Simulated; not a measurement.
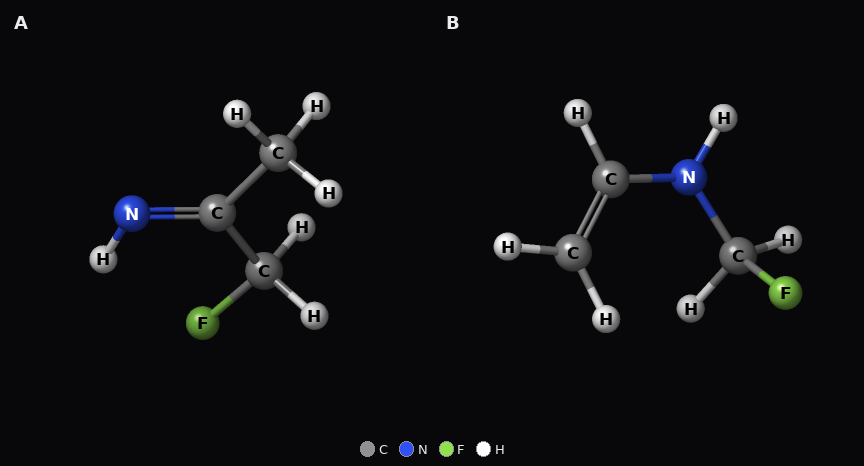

2 stationary structures of one formula. Geometries: PBE-D4/def2-SVP. Electronic energies: PBE-D4/def2-SVP, without zero-point energy. No frequency run is at hand to confirm each as a minimum. Each is one conformer, not always the lowest.

### Are they conformers, stereoisomers or constitutional isomers?

They are constitutional isomers of C3H6FN: A `[H]/N=C(/C)CF`, B `C=CNCF`.

### Which structure is the most stable?

A is lowest; B lies 0.187 eV above it.

Timing: of two timed runs behind this (inputs of 11 atoms), the shorter took 7 s of wall time and the longer 19 s, on 4 threads of Arm Neoverse V2. The hosts were shared, so the times are rough. The program was a development build.
